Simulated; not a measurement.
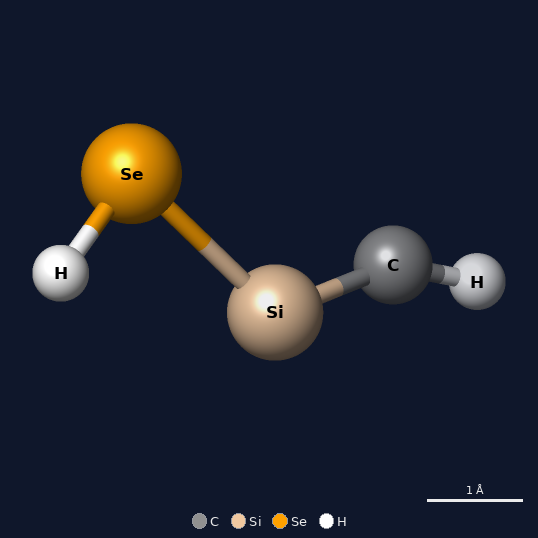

Rendered structure (ball-and-stick style). Every bond is drawn as one stick, whatever its order.

The computed structure is the end point of a PBE0-D4/def2-TZVP optimisation. No frequency run is at hand to confirm it as a minimum.

What is the molecular formula?

CH₂SeSi, 5 atoms: 1 carbon, 2 hydrogen, 1 selenium and 1 silicon.

Which point group does it belong to?

Cs.

How many atoms are distinct by symmetry?

5: 1 C, 1 Si, 1 Se, 1 H, 1 H.

The parts below concern this one geometry. Atoms keep their numbers from picture to picture.

### Shape

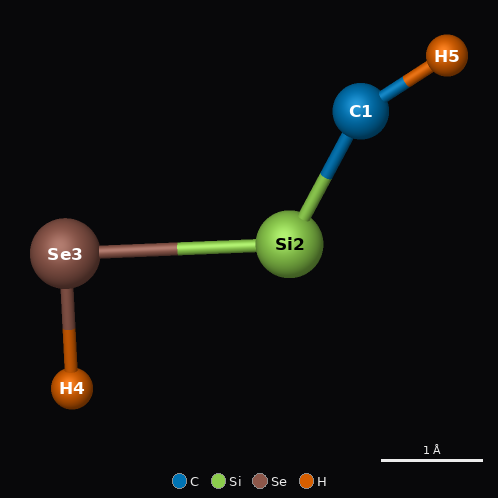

Atoms carry their numbers in the input. No frequency run is at hand to confirm it as a minimum.

Describe the coordination of atom 1.

C1 has 2 neighbours (Si2 at 1.65, H5 at 1.08 Å); the arrangement is bent.

How are the neighbours of atom 3 arranged?

Se3 has 2 neighbours (Si2 at 2.25, H4 at 1.47 Å); the arrangement is bent.

How are the neighbours of atom 2 arranged?

Si2 has 2 neighbours (C1 at 1.65, Se3 at 2.25 Å); the arrangement is bent.

### Dipole moment

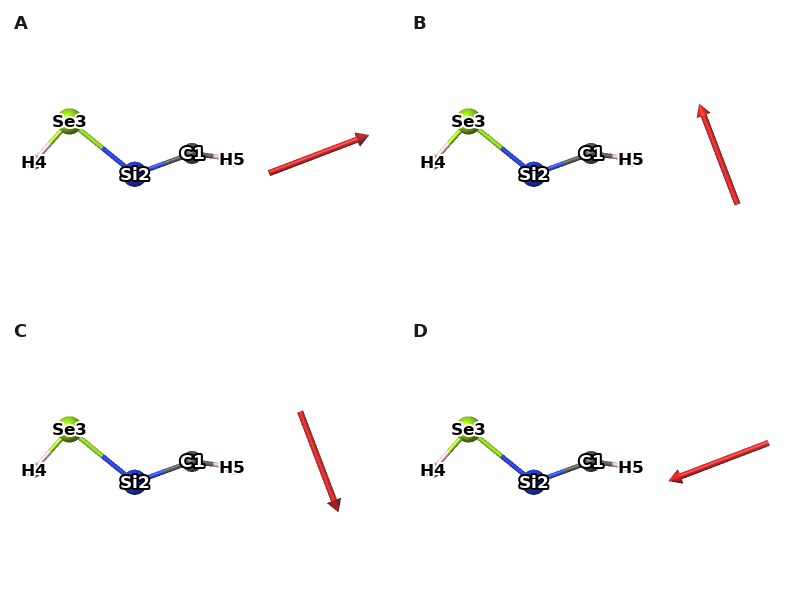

The same molecule four times, each with an arrow. No frequency run is at hand to confirm it as a minimum. Method: RKS PBE0-D4/def2-TZVP.

Which arrow points along the dipole moment, from the negative to the positive end?

D. The dipole moment is 1.49 D; it points from the side of H5 to the side of H4 (the outermost atoms at the two ends).

### Electronic properties

No frequency run is at hand to confirm it as a minimum. Level of theory: RKS PBE0-D4/def2-TZVPP.

Computed properties:

- HOMO energy (Kohn–Sham orbital): −6.48 eV
- LUMO energy (Kohn–Sham orbital): −3.40 eV
- HOMO–LUMO gap: 3.08 eV

### Charges

The questions are on Mulliken charges. No frequency run is at hand to confirm it as a minimum. Properties computed with RKS PBE0-D4/def2-TZVP.

Which atom carries the highest charge (most positive or least negative)?

H5 (0.18 e).

And the lowest?

C1 (−0.31 e).

List the Mulliken charges.

```csv
atom,value (e)
C1,−0.31
Si2,0.15
Se3,−0.16
H4,0.14
H5,0.18
```

Mulliken values depend strongly on the basis set and can even reverse the polarity of a bond.

Wall times with 5 atoms in the input: PBE0-D4/def2-TZVPP, 2.7 s; PBE0-D4/def2-TZVP, 26 s. They ran on 2 threads of Arm Neoverse V1. Launch command: `dft run in.yaml --threads 2 --pin off --events-out ev --progress --plain --max-ram 4352MiB`. Each time covers all that its run computed. The hosts were shared with other jobs. The program was a development build.
